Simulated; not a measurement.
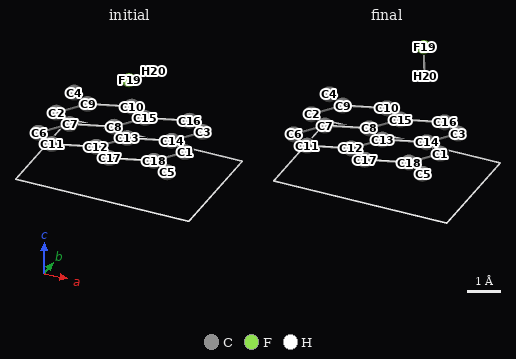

The structure of a slab of composition HC$_{18}$F before (left) and after (right) a relaxation, at one scale.

A ball-and-stick model of the cell of the calculation, outlined in the plane, without the vacuum (origin shifted), seen slightly off an axis.

It is HF on graphene monolayer, set down by a guess. The run was meant to prepare an end point of a later path (dissociation) calculation, from a guessed geometry; whether the relaxed structure still is that end point isn't judged here.

All numbers below come from DFT PBE-D3(BJ), scalar-relativistic, plane waves, PAW. Settings: plane-wave cutoff 420 eV; k-point mesh 2 × 2 × 1; occupations gaussian; smearing width 0.02 eV; no spin polarisation; atoms relaxed in a fixed cell; force threshold 0.03 eV/Å; at most 60 steps.

> Describe what moved and what it gained.

The atom that moves furthest relative to the structure's centre is F19 (1.67 Å at 46° to the normal (+c side)). By element the largest moves are F 1.67 Å, H 0.47 Å, C 0.11 Å. The cell stays as it was. Near-neighbour distances that change, for instance: C10–C17 1.424 → 1.436 Å, C10–C15 1.424 → 1.414 Å. Over 21 accepted moves (26 points after the start) the energy falls by 1.677 eV per cell of the calculation. The largest force component goes from 4.8 to 0.014 eV/Å. The line search rejected the trial steps at points 8, 12, 16, 20 of the run, counted from 0. 1 step only repeated the SCF at the same geometry.

Limits of the set-up: the periodic images lie only 7.4 Å apart, so the values are limited by the cell's size.

Time and hardware: the PBE-D3(BJ) relaxation behind this (20 atoms in its input) took 4.1 min of wall time on one thread of Arm Neoverse V1, with a peak memory of 0.71 GiB. Command: `dft run input.yaml --threads 1 --pin off --max-ram 3072MiB --backend cpu --events-out ev --progress --plain --runs-dir out`. The host was shared, so the time is rough. The program was a development build.
